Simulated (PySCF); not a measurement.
**C$_{2}$HF$_{3}$: geometry relaxation (part 1 of 2)**

The run: geometry relaxation of C$_{2}$HF$_{3}$, SMILES FC=C(F)F. Method and program: PBE/6-31G*, RKS (PySCF 2.14.0).

The geometry comes from this level: PBE0-D4/def2-TZVP symmetrised. Figures and captions count atoms from 1; the log counts them from 0 in places.

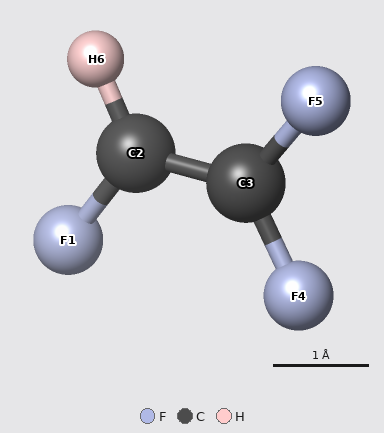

*The input geometry (ball-and-stick view, seen at a tilt; atoms are numbered from 1 in the order of the input).*

Bond lengths as drawn: C–C 1.32 Å, C–F 1.31 to 1.33 Å and C–H 1.08 Å.

Input (run.py)
```python
from pyscf import gto, dft, symm
from pyscf.hessian import thermo
from pyscf.geomopt.geometric_solver import kernel as optimise

molecule = gto.M(
    atom='''
F     -1.011715    -0.492794     1.516441
C     -0.479015     0.464406     0.758141
C      0.216985     0.161506    -0.322059
F      0.452085    -1.051294    -0.750759
F      0.759785     1.069806    -1.098559
H     -0.650315     1.481206     1.077941
''',
    basis='6-31g*',
    spin=0,
    verbose=3,
    charge=0,
    max_memory=1860,
)

mf = dft.RKS(molecule)
mf.xc = 'pbe'
mf.conv_tol = 1e-10
mf.grids.level = 4
converged, mol_eq = optimise(mf, maxsteps=80)
print('converged:', converged)
print(mol_eq.tostring())

mf.reset(mol_eq)
molecule = mol_eq
mf.kernel()
etot = mf.e_tot
print('E = %.10f Eh' % etot)
hess = mf.Hessian().kernel()
modes = thermo.harmonic_analysis(molecule, hess)
thermo.dump_normal_mode(molecule, modes)
symm.geom.TOLERANCE = 1e-3  # for the symmetry number
th = thermo.thermo(mf, modes['freq_au'], 298.15, 101325)
thermo.dump_thermo(molecule, th)
```

Launch command:
```bash
OMP_NUM_THREADS=1 python run.py
```

What the program printed
```
#|     Arguments passed to driver run_optimizer():      |#
customengine              <pyscf.geomopt.geometric_solver.PySCFEngine object>
maxiter                   80
----------------------------------------------------------
Custom engine selected.
Bonds will be generated from interatomic distances less than 1.20 times sum of covalent radii
18 internal coordinates being used (instead of 18 Cartesians)
Internal coordinate system (atoms numbered from 1):
Distance 1-2
Distance 2-3
Distance 2-6
Distance 3-4
Distance 3-5
Angle 1-2-6
Angle 3-2-6
Angle 2-3-5
Angle 4-3-5
Out-of-Plane 2-1-3-6
Out-of-Plane 3-2-4-5
Dihedral 1-2-3-4
Dihedral 1-2-3-5
Dihedral 6-2-3-4
Dihedral 6-2-3-5
Translation-X 1-6
Translation-Y 1-6
Translation-Z 1-6
Rotation-A 1-6
Rotation-B 1-6
Rotation-C 1-6
<class 'geometric.internal.Distance'> : 5
<class 'geometric.internal.Angle'> : 4
<class 'geometric.internal.OutOfPlane'> : 2
<class 'geometric.internal.Dihedral'> : 4
<class 'geometric.internal.TranslationX'> : 1
<class 'geometric.internal.TranslationY'> : 1
<class 'geometric.internal.TranslationZ'> : 1
<class 'geometric.internal.RotationA'> : 1
<class 'geometric.internal.RotationB'> : 1
<class 'geometric.internal.RotationC'> : 1
> ===== Optimization Info: ====
> Job type: Energy minimization
> Maximum number of optimization cycles: 80
> Initial / maximum trust radius (Angstrom): 0.100 / 0.300
> Convergence Criteria:
> Will converge when all 5 criteria are reached:
>  |Delta-E| < 1.00e-06
>  RMS-Grad  < 3.00e-04
>  Max-Grad  < 4.50e-04
>  RMS-Disp  < 1.20e-03
>  Max-Disp  < 1.80e-03
> === End Optimization Info ===

Geometry optimization cycle 1
Cartesian coordinates (Angstrom)
 Atom        New coordinates             dX        dY        dZ
   F  -1.011715  -0.492794   1.516441    0.000000  0.000000  0.000000
   C  -0.479015   0.464406   0.758141    0.000000 -0.000000 -0.000000
   C   0.216985   0.161506  -0.322059   -0.000000  0.000000  0.000000
   F   0.452085  -1.051294  -0.750759    0.000000  0.000000  0.000000
   F   0.759785   1.069806  -1.098559   -0.000000  0.000000  0.000000
   H  -0.650315   1.481206   1.077941    0.000000 -0.000000  0.000000

WARN: Mole.unit (angstrom) is changed to Bohr

converged SCF energy = -375.897309581403
--------------- RKS_Scanner gradients ---------------
         x                y                z
0 F     0.0074347190     0.0121047068    -0.0106777129
1 C     0.0049298645    -0.0088027484    -0.0080208063
2 C    -0.0020114403    -0.0011560170     0.0029981233
3 F    -0.0030327612     0.0222083276     0.0059283269
4 F    -0.0085388245    -0.0166324315     0.0120923184
5 H     0.0012111169    -0.0077168162    -0.0022999700
----------------------------------------------
cycle 1: E = -375.897309581  dE = -375.897  norm(grad) = 0.0399492
Step    0 : Gradient = 1.631e-02/2.319e-02 (rms/max) Energy = -375.8973095814
Hessian Eigenvalues: 2.30000e-02 2.77302e-02 2.84880e-02 ... 6.18751e-01 6.38441e-01 6.51135e-01

Geometry optimization cycle 2
Cartesian coordinates (Angstrom)
 Atom        New coordinates             dX        dY        dZ
   F  -1.031150  -0.495231   1.546595   -0.019435 -0.002437  0.030154
   C  -0.482990   0.455775   0.763764   -0.003975 -0.008631  0.005623
   C   0.226800   0.164432  -0.337170    0.009815  0.002926 -0.015111
   F   0.456659  -1.071728  -0.759580    0.004574 -0.020434 -0.008821
   F   0.772814   1.094006  -1.117540    0.013029  0.024200 -0.018981
   H  -0.653857   1.485263   1.083789   -0.003542  0.004057  0.005848
converged SCF energy = -375.898847274386
--------------- RKS_Scanner gradients ---------------
         x                y                z
0 F    -0.0011776259     0.0021852718     0.0019248773
1 C    -0.0012396181    -0.0071724001     0.0014762228
2 C     0.0049134296     0.0024503940    -0.0073610264
3 F    -0.0020885271     0.0027487146     0.0033531928
4 F    -0.0003246379    -0.0004086649     0.0004913030
5 H    -0.0000833154     0.0002005330     0.0001289023
----------------------------------------------
cycle 2: E = -375.898847274  dE = -0.00153769  norm(grad) = 0.0131566
Step    1 : Displace = 2.395e-02/3.624e-02 (rms/max) Trust = 1.000e-01 (=) Grad = 5.371e-03/9.183e-03 (rms/max) E (change) = -375.8988472744 (-1.538e-03) Quality = 0.868
Hessian Eigenvalues: 2.30000e-02 2.77302e-02 2.84880e-02 ... 6.04359e-01 6.37876e-01 6.89746e-01

Geometry optimization cycle 3
Cartesian coordinates (Angstrom)
 Atom        New coordinates             dX        dY        dZ
   F  -1.009790  -0.516434   1.512971    0.021360 -0.021204 -0.033624
   C  -0.486176   0.485149   0.770410   -0.003185  0.029374  0.006646
   C   0.218965   0.153992  -0.326117   -0.007835 -0.010440  0.011053
   F   0.457789  -1.084004  -0.762471    0.001130 -0.012275 -0.002890
   F   0.770680   1.079889  -1.115838   -0.002134 -0.014117  0.001702
   H  -0.663056   1.513622   1.099798   -0.009199  0.028359  0.016009
converged SCF energy = -375.898531101981
--------------- RKS_Scanner gradients ---------------
         x                y                z
0 F     0.0024719285    -0.0033799301    -0.0039978508
1 C    -0.0040976375     0.0098305442     0.0068217226
2 C    -0.0008862340    -0.0060647435     0.0010182937
3 F     0.0024995139    -0.0047879985    -0.0040846020
4 F     0.0001370455     0.0011307924    -0.0001356301
5 H    -0.0001413463     0.0032664137     0.0003983280
----------------------------------------------
cycle 3: E = -375.898531102  dE = 0.000316172  norm(grad) = 0.0170325
Step    2 : Displace = 2.816e-02/4.477e-02 (rms/max) Trust = 1.414e-01 (+) Grad = 6.954e-03/1.265e-02 (rms/max) E (change) = -375.8985311020 (+3.162e-04) Quality = -0.662
Hessian Eigenvalues: 2.30000e-02 2.77302e-02 2.84880e-02 ... 6.15342e-01 6.37145e-01 7.17270e-01

Geometry optimization cycle 4
Cartesian coordinates (Angstrom)
 Atom        New coordinates             dX        dY        dZ
   F  -1.019871  -0.506565   1.529017   -0.010081  0.009869  0.016046
   C  -0.484152   0.472044   0.766594    0.002024 -0.013104 -0.003817
   C   0.221587   0.158232  -0.329900    0.002622  0.004241 -0.003783
   F   0.458058  -1.077731  -0.762557    0.000269  0.006273 -0.000086
   F   0.770845   1.086291  -1.115771    0.000165  0.006401  0.000067
   H  -0.657959   1.499978   1.091263    0.005097 -0.013644 -0.008536
converged SCF energy = -375.899004412223
--------------- RKS_Scanner gradients ---------------
         x                y                z
0 F     0.0004942830    -0.0013892850    -0.0008529320
1 C    -0.0012645308     0.0030360011     0.0021024051
2 C    -0.0000186562    -0.0019121712    -0.0000702446
3 F     0.0006948729    -0.0014069124    -0.0011329909
4 F     0.0000971352     0.0004866047    -0.0001104468
5 H    -0.0000143881     0.0011880838     0.0000845653
----------------------------------------------
cycle 4: E = -375.899004412  dE = -0.00047331  norm(grad) = 0.00521759
Step    3 : Displace = 1.324e-02/2.139e-02 (rms/max) Trust = 1.408e-02 (-) Grad = 2.130e-03/3.903e-03 (rms/max) E (change) = -375.8990044122 (-4.733e-04) Quality = 0.998
Hessian Eigenvalues: 2.30000e-02 2.77302e-02 2.84880e-02 ... 6.15488e-01 6.28546e-01 7.08508e-01

Geometry optimization cycle 5
Cartesian coordinates (Angstrom)
 Atom        New coordinates             dX        dY        dZ
   F  -1.022937  -0.502228   1.534500   -0.003066  0.004338  0.005483
   C  -0.482990   0.466723   0.764665    0.001162 -0.005322 -0.001928
   C   0.222492   0.160133  -0.331487    0.000904  0.001901 -0.001587
   F   0.457993  -1.074895  -0.762789   -0.000066  0.002836 -0.000232
   F   0.770696   1.088640  -1.115949   -0.000149  0.002350 -0.000178
   H  -0.656128   1.493557   1.088373    0.001831 -0.006422 -0.002890
converged SCF energy = -375.899050012691
--------------- RKS_Scanner gradients ---------------
         x                y                z
0 F     0.0000104257    -0.0000216017    -0.0000262534
1 C    -0.0000155077     0.0000591189     0.0000202567
2 C     0.0000338792    -0.0001780200    -0.0000581919
3 F    -0.0000440319     0.0001305161     0.0000849253
4 F    -0.0000056978     0.0000254594     0.0000258184
5 H     0.0000135503    -0.0000119494    -0.0000278163
----------------------------------------------
cycle 5: E = -375.899050013  dE = -4.56005e-05  norm(grad) = 0.000265082
Step    4 : Displace = 5.231e-03/8.124e-03 (rms/max) Trust = 1.991e-02 (+) Grad = 1.082e-04/1.903e-04 (rms/max) E (change) = -375.8990500127 (-4.560e-05) Quality = 1.007
Hessian Eigenvalues: 2.30001e-02 2.77303e-02 2.84881e-02 ... 6.16429e-01 6.32238e-01 7.11007e-01

Geometry optimization cycle 6
Cartesian coordinates (Angstrom)
 Atom        New coordinates             dX        dY        dZ
   F  -1.022890  -0.502153   1.534830    0.000047  0.000075  0.000330
   C  -0.482845   0.466438   0.764603    0.000145 -0.000284 -0.000062
   C   0.222487   0.160070  -0.331745   -0.000004 -0.000064 -0.000258
   F   0.458392  -1.074758  -0.763847    0.000399  0.000137 -0.001057
   F   0.770411   1.088814  -1.116128   -0.000285  0.000174 -0.000178
   H  -0.655959   1.493293   1.088397    0.000169 -0.000264  0.000024
converged SCF energy = -375.899050047823
--------------- RKS_Scanner gradients ---------------
         x                y                z
0 F    -0.0000229919     0.0000062919     0.0000229819
1 C     0.0000026073     0.0000326294    -0.0000048081
2 C    -0.0000019516    -0.0000720473     0.0000073497
3 F     0.0000173327     0.0000465955    -0.0000141436
4 F     0.0000063784    -0.0000104684     0.0000014926
5 H    -0.0000084226     0.0000001700     0.0000057761
----------------------------------------------
cycle 6: E = -375.899050048  dE = -3.51318e-08  norm(grad) = 0.000101824
```

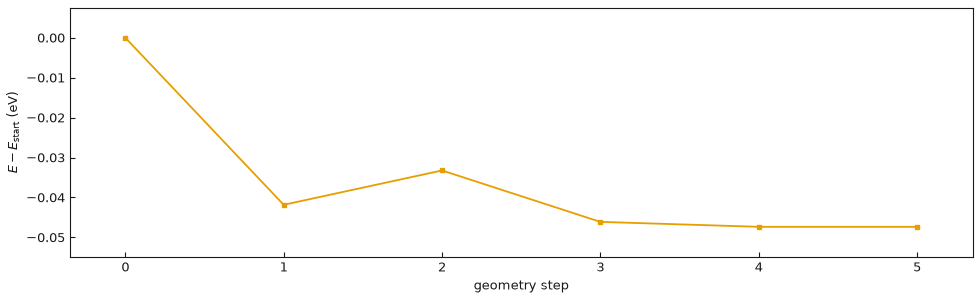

*Progress of the relaxation, step by step (steps are counted from 0).*

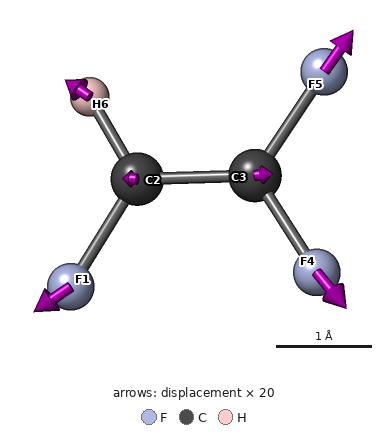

*The starting structure with the displacements as pink arrows, magnified 20 times (ball-and-stick view, seen at a tilt). The two geometries are laid on each other by the best rigid fit.*

After 5 geometry steps the energy has fallen by 0.047 eV. Largest force component: 1.1 eV/Å at the start, 0.0037 eV/Å at the end. The largest moves after the best rigid fit, 0.027 Å, are those of F4 and F5. Largest moves by element: F 0.027 Å, H 0.018 Å, C 0.010 Å. Among the contacts that change: C3–F4 1.308 → 1.329 Å, C2–C3 1.320 → 1.339 Å, F1–C2 1.332 → 1.350 Å, C2–H6 1.080 → 1.091 Å. (Atoms are counted from 1 in the order of the input.)

Timing: the PySCF run behind this (6 atoms in its input) took 3.1 min (wall time) on one thread of Arm Neoverse V1. The host was shared, so the time is rough.
